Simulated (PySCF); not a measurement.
**At⁻: atomic calculation**

At⁻, configuration 1s2 2s2 2p6 3s2 3p6 3d10 4s2 4p6 4d10 4f14 5s2 5p6 5d10 6s2 6p6, multiplicity 1. Computed at this level: unrestricted TPSSh, aug-cc-pVQZ-DK3, spin-free X2C-1e, Gaussian nucleus (PySCF).

**Input**
```python
from pyscf import gto, scf, dft, mp, cc
import basis_set_exchange as bse
mol = gto.M(atom="At 0 0 0", charge=-1, spin=0, symmetry="D2h",
            basis=gto.basis.parse(bse.get_basis("aug-cc-pVQZ-DK3", elements=["At"], fmt="nwchem")),
            nucmod="G")
mf = dft.UKS(mol, xc="TPSSH").sfx2c1e()
mf.irrep_nelec = {'Ag': (12, 12), 'B1g': (3, 3), 'B2g': (3, 3), 'B3g': (3, 3), 'Au': (1, 1), 'B1u': (7, 7), 'B2u': (7, 7), 'B3u': (7, 7)}
mf.kernel()
```

The script is an equivalent of what the driver set up; the driver started from orbitals of its own, so the log can be shorter than this script's would be, and it computed the properties (radii, ⟨L²⟩, response) afterwards. It held the occupations shell by shell, which the script's counts by irreducible representation don't always enforce.

Hardware: 1 CPU thread, shared host.

**Output (extracts)**
```
damping factor = 0
level_shift factor = 0
DIIS = <class 'pyscf.scf.diis.CDIIS'>
diis_start_cycle = 1
diis_space = 10
diis_damp = 0
SCF conv_tol = 1e-09
SCF conv_tol_grad = None
number electrons alpha = 43  beta = 43
XC functionals = TPSSH
    V. N. Staroverov, G. E. Scuseria, J. Tao, and J. P. Perdew.,  J. Chem. Phys. 119, 12129 (2003)
cycle= 1 E= -22869.9971504707  delta_E= -0.00715  |g|= 0.0204  |ddm|= 1.76
cycle= 2 E= -22869.9971983078  delta_E= -4.78e-05  |g|= 0.00666  |ddm|= 0.156
cycle= 3 E= -22869.997218782  delta_E= -2.05e-05  |g|= 0.00636  |ddm|= 0.0652
cycle= 4 E= -22869.9972376943  delta_E= -1.89e-05  |g|= 0.000341  |ddm|= 0.0318
cycle= 5 E= -22869.9972377953  delta_E= -1.01e-07  |g|= 2.51e-05  |ddm|= 0.00221
cycle= 6 E= -22869.9972377958  delta_E= -4.95e-10  |g|= 1.41e-07  |ddm|= 0.0003
converged SCF energy = -22869.9972377958  <S^2> = 1.4210855e-14  2S+1 = 1
```

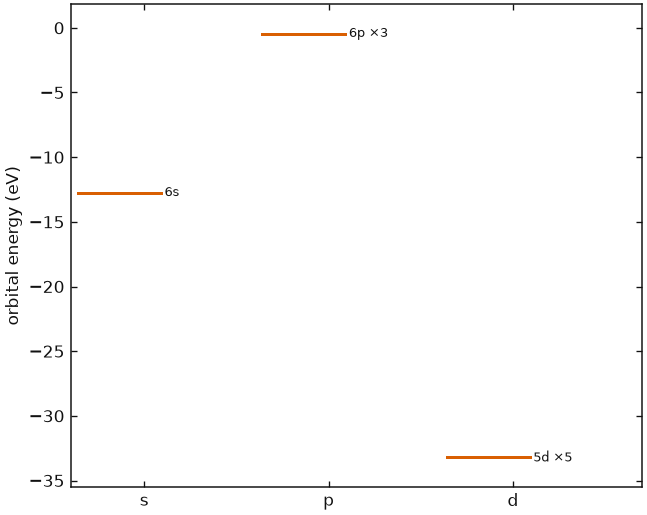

**Figure 1.** Orbital energies of the mean field, from the top down to −33.2 eV, by angular momentum; ×n counts the orbitals under one label. The highest filled orbital is 6p at −0.453 eV, the lowest empty one s at 3.82 eV.

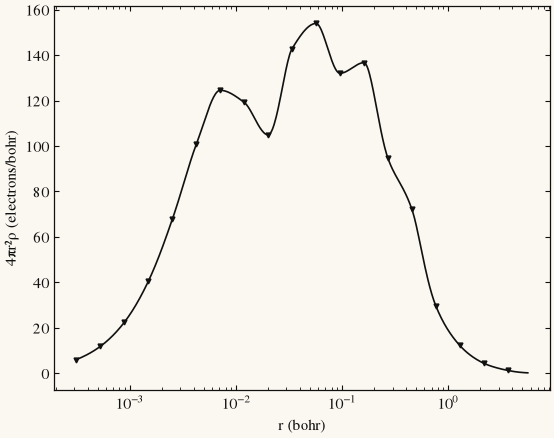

**Figure 2.** Spherically averaged radial density 4πr²ρ of the mean field; markers are the stored points, which are sparse, and the line is a monotone interpolation between them. The largest stored value is 154 electrons/bohr at r = 0.057 bohr. Root-mean-square radii of the shells: 4f 0.454, 5s 0.839, 5p 0.949, 5d 1.21, 6s 2.13, 6p 3.10 bohr.

**Summary**

- outcome: converged
- total energy: −22869.9972 hartree
- SCF iterations: 6
- CPU time: 8.2 s (integrals apart)

**Remarks**

Radii and densities are those of the two-component orbitals, without the picture-change correction, so the innermost s shells come out slightly too small (about 1 % for 1s near Z = 40, more for heavier atoms).
